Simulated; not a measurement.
# LaNbS2: relaxing cell and atoms

Wanted: the geometry at rest of LaNbS2 (a structure type of another compound, with these elements put in), relaxing cell and atoms, and its electronic structure there.

Computed, not measured: unnamed code, DFT, PBEsol, spin-orbit coupling, plane waves, PAW.

## 1. Geometry

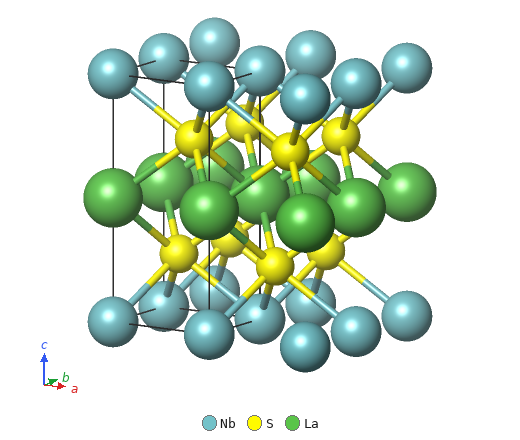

Viewed slightly off an axis; niobium teal, sulfur yellow, lanthanum green. 2×2×1 cells are drawn.

It takes space group P-3m1 (No. 164, trigonal). The conventional cell has a = 3.798 Å, b = 3.798 Å, c = 6.352 Å, α = 90.00°, β = 90.00°, γ = 120.00°. Nb (site symmetry -3m) has 6 S at 2.71 Å as nearest neighbours. S (site symmetry 3m) has 3 Nb at 2.71 Å and 3 La at 2.71 Å as nearest neighbours. La (site symmetry -3m) has 6 S at 2.71 Å as nearest neighbours.

Coordinates:

```
Nb S La
1.0
     3.79843    0.00000    0.00000
    -1.89922    3.28954    0.00000
     0.00000    0.00000    6.35197
Nb S La
1 2 1
Direct
  0.00000 0.00000 0.00000
  0.33330 0.66670 0.25000
  0.66670 0.33330 0.75000
  0.00000 0.00000 0.50000
```

It starts from an earlier solution of the starting cell (checkpoint.read).

## 2. The relaxation

File input.yaml:

```yaml
crystal:
  lattice:
    - [3.798433, 0.0, 0.0]
    - [-1.899217, 3.289542, 0.0]
    - [0.0, 0.0, 6.351973]
  atoms:
    - { symbol: Nb, position: [0.0, 0.0, 0.0], spin: 1, spin_axis: [1.0, 0.0, 0.0] }
    - { symbol: S, position: [0.3333, 0.6667, 0.25] }
    - { symbol: S, position: [0.6667, 0.3333, 0.75] }
    - { symbol: La, position: [0.0, 0.0, 0.5] }
  symmetry: { tolerance: 0.0003 }
kpoints:
  mp_grid: { grid: [6, 6, 3], shift: [0, 0, 0] }
magnetization:
  noncollinear: true
  spin_orbit: true
scf:
  occupations: { method: methfessel_paxton, width: 0.1219 }
  lower_state_search: "off"
hamiltonian:
  pseudopotentials: { kind: paw_fr }
  xc: pbesol
basis:
  ecutwfc: 420
  fft_grid_basis: typed
relax:
  max_steps: 40
  cell: { p_target: 0.0 }
  f_tol: 0.03
output:
  forces: true
  stress: true
  eigenvalues: true
  bader: true
  populations: true
  elf: true
  write_potential: true
  volumetric_format: npy
  dos:
    e_range: [-12, 8]
    de: 0.05
    projected: { site_lists: { La: [La], Nb: [Nb], S: [S] } }
    method: { smearing: { sigma: 0.1, scheme: gaussian } }
checkpoint:
  read: saved_state
```

Command:

```
dft run input.yaml --threads 2 --pin off --max-ram 2560MiB --backend cpu --events-out ev --progress --plain --runs-dir out
```

Output, shortened:

```text
Warning: the atoms were moved onto the symmetric positions of the space group found under crystal.symmetry.tolerance 3.0e-4 (fractional; no operation is sought that the atoms, as they stand in a round, miss by more than twice it, and no atom is moved by as much as it), and the run uses [...]
Warning: checkpoint.read: basis.xc_grid differs: saved 1, current 2 (points along each axis for each point of the dense box; where the key is left out runs that use forces, runs that use the stress, dielectric runs by a finite field, finite-displacement phonons, runs of [...]
Warning: RAYON_NUM_THREADS=2 ignored (pool sized by the plan → 2); use --threads N
La: projections on atomic orbitals take those of the free atom [Kr 4d10] 4f0 5s2 5p6 5d1 6s2, of charge +0.00 (hamiltonian.pseudopotentials.projection_atoms); the dataset's partial waves leave at most 8.5e-6 of an orbital's norm unspanned inside its sphere
[...]
Pseudopotentials: kind: paw_fr
Pseudopotential: Nb, paw_fr, valence charge 13, recommended cutoff 420 eV (normal), Nb.paw#standard-fr
Pseudopotential: S, paw_fr, valence charge 6, recommended cutoff 420 eV (normal), S.paw#standard-fr
Pseudopotential: La, paw_fr, valence charge 11, recommended cutoff 420 eV (normal), La.paw#standard-fr
Functional definition: PBEsol
[...]
Crystal: 4 atoms, lattice volume = 79.369 Å³
Basis set: ecut = 420 eV, 1557 PW (Γ), exchange–correlation on 54×54×90 points (8 copies of the dense FFT grid, shifted against one another)
Bands: 44, of which v1, the nominal top of the filled ones, is band 36 counted from 1 (35 counted from 0)
Symmetry: 4 space group operations
Magnetic group: BNS 12.58 (UNI 65), of the structure as read, at distance tolerance 1.3e-3 Å
k-points: 34 of 108
Projection manifold: j_resolved (fully-relativistic pseudo-atomic orbitals)
[...]
Starting moments: Σ|m| = 1 μB on 1 of 4 sites; this step starts from the density that it was given
[...]
SCF iter   1: F=—  HF=-12436.888532 eV  |F-HF|=—  |Δ(HF+E_count)|=         —  Δρ=1.75e-3  dr2=5.30e-4  dr2_m=3.10e-5  ethr=2.29e-6  |M|=1.05e-2 ∫|m|=1.07e-2 μB  |m|>n=0.0e0 m-floor=0.0e0 τ_xc=2.6e-6 mc-row=0.0e0  β_m=0.30  ⟨swp⟩=3.1  Hψ=11344  notcnv=0
[...]
spin=Noncollinear: Kerker preconditioning applied to the charge; magnetization (m_x, m_y, m_z) channels mix plain (no charge-response kernel on spin).
[...]
SCF iter  11: F=—  HF=-12436.889526 eV  |F-HF|=—  |Δ(HF+E_count)|=   3.24e-7  S|Δr|=    0.00e0  Δρ=2.64e-5  dr2=2.69e-12  dr2_m=1.27e-7  ethr=1.00e-12  |M|=6.60e-3 ∫|m|=6.73e-3 μB  |m|>n=0.0e0 m-floor=0.0e0 τ_xc=8.9e-8 mc-row=0.0e0  β_m=0.30  ⟨swp⟩=7.7  Hψ=8593  notcnv=0
```

## 3. The output, continued

The log, continued, shortened:

```text
SCF iter  12: F=—  HF=-12436.889526 eV  |F-HF|=—  |Δ(HF+E_count)|=   1.93e-7  S|Δr|=    0.00e0  Δρ=2.40e-5  dr2=1.33e-12  dr2_m=1.05e-7  ethr=1.00e-12  |M|=6.32e-3 ∫|m|=6.45e-3 μB  |m|>n=0.0e0 m-floor=0.0e0 τ_xc=7.3e-8 mc-row=0.0e0  β_m=0.30  ⟨swp⟩=8.4  Hψ=8881  notcnv=0
[...]
spin-set hold released at iteration 15 (site moments' squared step at or under half its running peak, from the soft ceiling on): the magnetisation degrees of freedom join the quasi-Newton model from the next iteration; the mixer history was flushed
[...]
WARN: the starting moments were not kept: the SCF closed with an absolute magnetisation of 4.6e-6 μB, where they sum to 1 μB in size (1 site). That is at most 0.1 of that sum. Measured as dr2_m measures the in/out step, that magnetisation stands 2.3e-12 eV from none, at or under the [...]
relax step   1: F+E_penalty+E_count = -12436.88952684 eV  Δ(F+E_penalty+E_count) = +0.000e0 eV  max|allowed force component| = 3.381e0 eV/Å  Δτ_max = 0.0000 Å  P = +4.642 GPa  Ω = 79.369 Å³  (19 SCF iters, accepted)
[...]
relax step   2: F+E_penalty+E_count = -12437.80264092 eV  Δ(F+E_penalty+E_count) = -9.131e-1 eV  max|allowed force component| = 9.475e-1 eV/Å  Δτ_max = 0.1950 Å  P = -1.434 GPa  Ω = 81.161 Å³  energy of the carried Pulay correction = -1.068e-4 eV  (9 SCF iters, dr2 threshold 4.00e-7 eV, accepted)
Crystal: 4 atoms, lattice volume = 78.552 Å³
Basis set: ecut = 420 eV, 1523 PW (Γ), exchange–correlation on 54×54×90 points (8 copies of the dense FFT grid, shifted against one another)
Projection manifold: j_resolved (fully-relativistic pseudo-atomic orbitals)
[...]
spin=Noncollinear: Kerker preconditioning applied to the charge; magnetization (m_x, m_y, m_z) channels mix plain (no charge-response kernel on spin).
[...]
SCF iter   7: F=—  HF=-12438.103391 eV  |F-HF|=—  |Δ(HF+E_count)|=   1.84e-6  S|Δr|=    0.00e0  Δρ=3.38e-5  dr2=5.45e-7  dr2_m=2.06e-7  ethr=1.11e-9  |M|=5.88e-3 ∫|m|=5.99e-3 μB  |m|>n=0.0e0 m-floor=0.0e0 τ_xc=8.0e-8 mc-row=0.0e0  β_m=0.96  ⟨swp⟩=15.4  Hψ=15369  notcnv=0
[...]
```

(Part 1 of 2 ends here.)

Run time: the run behind this (4 atoms in its input) took 10 min of wall time on 2 threads (processor not recorded). The program was a development build.
